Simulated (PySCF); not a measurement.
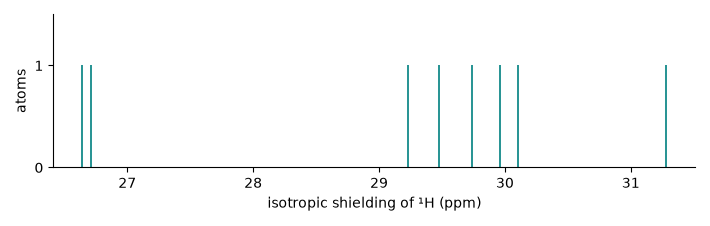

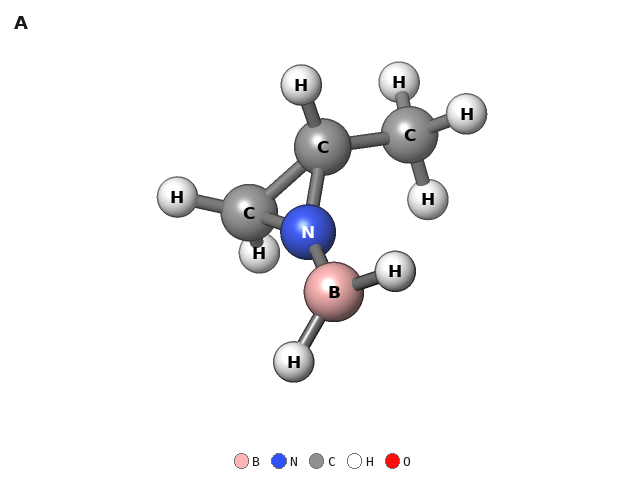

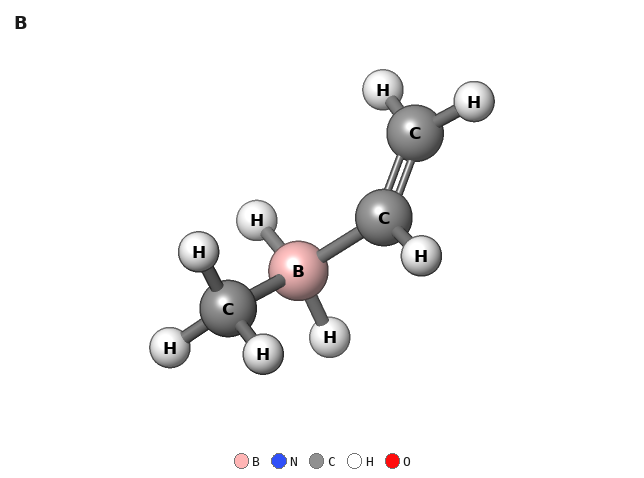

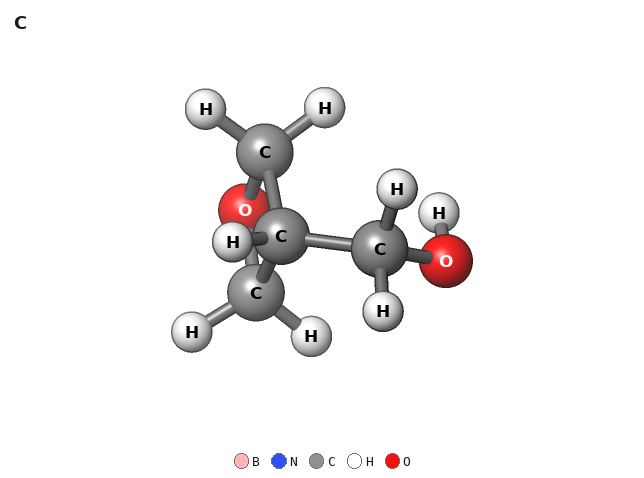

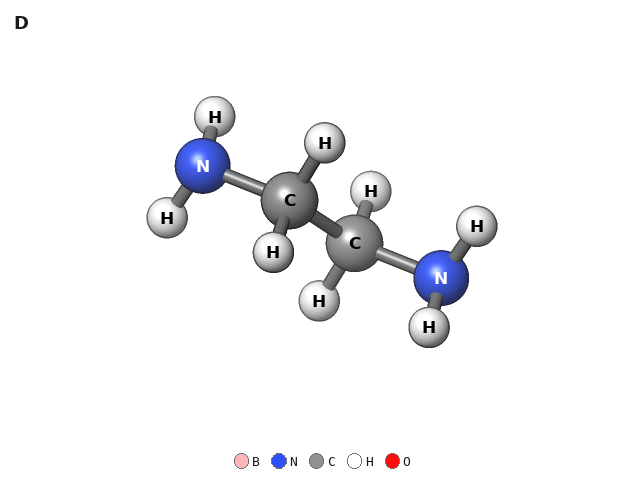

The sticks are computed shieldings of one of the molecules, for one fixed geometry (GFN2-xTB) with near-equal lines merged to their mean. Low shielding means a high chemical shift. Method: GIAO PBE0/pcSseg-1 NMR shielding, non-relativistic, gas phase (PySCF 2.14.0).

### Match the spectrum to a structure.

A, `BN1C[C@@H]1C`. Its 8 H atoms give lines at 26.64, 26.72, 29.23, 29.48, 29.74, 29.96, 30.11, 31.28 ppm.

The geometry is semi-empirical. Around B such bond lengths and angles can be off by a tenth of an ångström or more and by several degrees, and values that hang on the shape move with them.

Time and hardware: 4 timed runs behind this (PBE0/pcSseg-1 NMR shielding; inputs of 12 to 14 atoms) took 6.4 to 15 s of wall time each, on one thread of Arm Neoverse V1. The hosts were shared with other jobs, which can slow a run.
